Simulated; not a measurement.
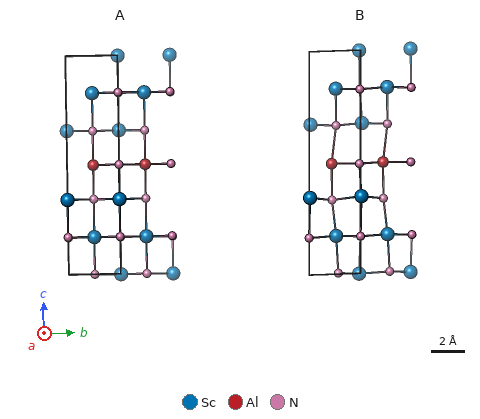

Two geometries of a crystal of Sc5AlN6 (a generated structure, set up in P1) (coarse preliminary run), drawn at one scale. One is the start of a relaxation, the other its converged end. A ball-and-stick model of the cell of the calculation, repeated 1 × 2 × 1 with one cell outlined, seen along the a axis.

All numbers below come from DFT PBE, scalar-relativistic, plane waves, PAW. Settings: plane-wave cutoff 420 eV; k-point mesh 8 × 8 × 2; occupations gaussian; smearing width 0.2 eV; no spin polarisation; cell and atoms relaxed; force threshold 0.025 eV/Å; at most 60 steps.

**Which of the two is the end point?**

Structure A is the relaxed one. After 5 accepted moves (7 points after the start) the energy has fallen by 195 meV per atom. The largest force component goes from 3.5 to 0.017 eV/Å. Pressure: 5.16 GPa at the start and 0.00 GPa at the end. The line search rejected the trial step at point 5 of the run. At 1 point the geometry stayed and the basis and grid were re-selected for the new cell (energy shift of 0.1 meV per atom at most each time). The largest moves relative to the cell, 0.24 Å, are those of Al and N atoms. Largest moves by element: N 0.24 Å, Al 0.24 Å, Sc 0.23 Å. Cell: a 3.187 → 3.168 Å (−0.6 %), b 3.126 → 3.163 Å (+1.2 %), c 13.572 → 13.282 Å (−2.1 %), α 88.1° → 90.0°, β 91.2° → 90.0°, γ 89.2° → 90.0°. Volume −1.5 %. Some distances before and after: N–Sc 1.849 → 2.237 Å, N–Sc 2.476 → 2.113 Å, N–Sc 2.588 → 2.239 Å, N–Sc 1.954 → 2.250 Å. Bond angles that change, for instance: Sc–N–Sc 160.9° → 179.9°, N–Sc–N 160.9° → 179.9°, Sc–N–Sc 163.6° → 177.9°. The space group (tolerance 0.01 Å) goes from P1 (No. 1) to Pmm2 (No. 25).

Time and hardware: the PBE cell relaxation behind this (12 atoms in its input) took 2.1 min on 4 threads of Arm Neoverse V2, with a peak memory of 0.71 GiB. Launch command: `dft run input.yaml --threads 4 --pin off --max-ram 8192MiB --backend cpu --events-out ev --progress --plain --runs-dir out`. The host was shared, so the time is rough. The program was a development build.
